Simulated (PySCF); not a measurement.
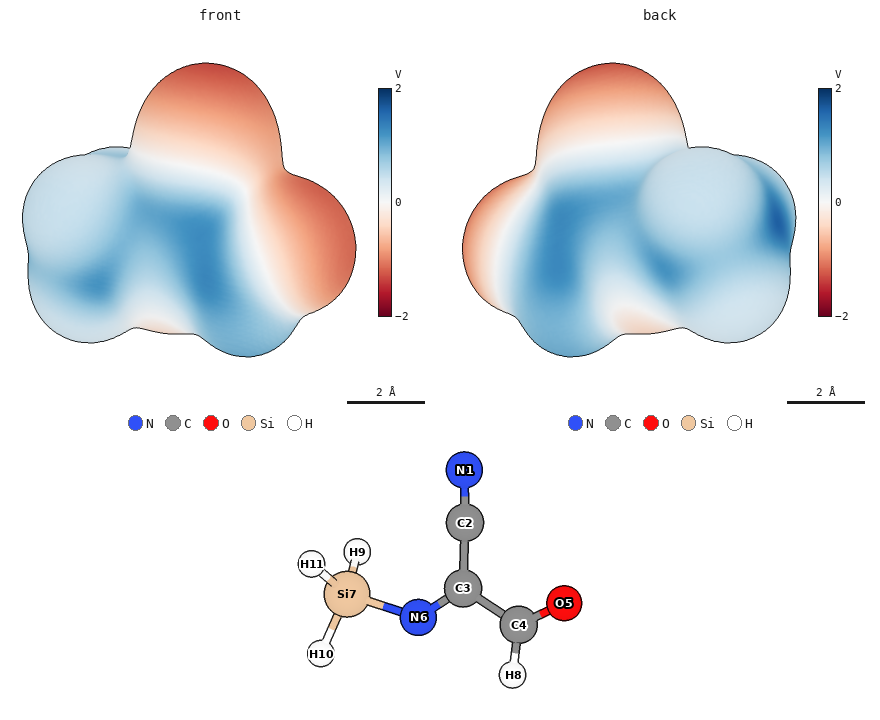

C3H4N2OSi. The molecular electrostatic potential painted on the density surface at 0.001 e/bohr³, seen from the front and from behind; red is negative and blue positive. The bare structure is drawn below in the same view.

Geometry: GFN2-xTB.

These are results of PySCF, CAM-B3LYP/def2-SVPD, SCF density, gas phase, not measurements.

```xyz
11

N     0.3590    0.9094   -2.5340
C     0.5581    0.5411   -1.4677
C     0.7421    0.0751   -0.1272
C     2.1565   -0.0415    0.3689
O     3.1357    0.2223   -0.2663
N    -0.1943   -0.2401    0.6561
Si   -1.9254   -0.2554    0.4950
H     2.1878   -0.4076    1.4108
H    -2.2975   -1.1646   -0.5861
H    -2.3253   -0.7360    1.8114
H    -2.3913    1.1001    0.2131
```

> Where is the surface potential most negative and most positive?

The most negative region (about −1.3 V) lies over N1, the most positive (about +1.5 V) over Si7. N1 is a likely acceptor of a hydrogen bond.

The TDDFT CAM-B3LYP/def2-SVPD run behind this (11 atoms in its input) took 50 s of wall time on one thread of Intel Xeon at 2.7 GHz, with a peak memory of 0.76 GiB. The host was shared with other jobs.
